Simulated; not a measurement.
# The band structure of blue phosphorene bilayer

Blue phosphorene bilayer, with a = 3.257 Å in the plane. These bands were computed with PBE (a plane-wave cutoff of 420 eV and 18 × 18 × 1 k-points). Zero is the top of the valence band.

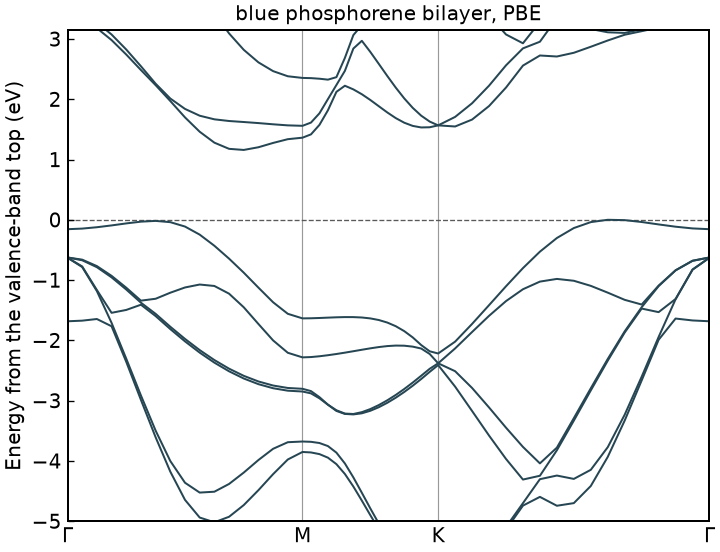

On the lines shown, the highest filled state is between Γ and K (about 37 % of the way from Γ), the lowest empty one between M and Γ (about 25 % of the way from M). That makes an indirect gap of 1.16 eV. Vertical transitions start at 1.71 eV, between M and Γ (about 44 % of the way from M). Gaps from PBE tend to fall short of measured ones, often by a third or more.

| point | highest filled (eV) | lowest empty (eV) | difference (eV) |
| --- | --- | --- | --- |
| Γ | −0.16 | 3.36 | 3.51 |
| M | −1.64 | 1.36 | 3.00 |
| K | −2.22 | 1.57 | 3.78 |

Some of these levels lie outside the frame of the plot.

Cost of the run (SCF, bands and DOS, PBE-D3(BJ), P, 4 atoms, k-mesh 18×18×1, cutoff 420 eV): 42 s of wall time on 2 threads of Intel Xeon 6975P-C (Granite Rapids), shared host.
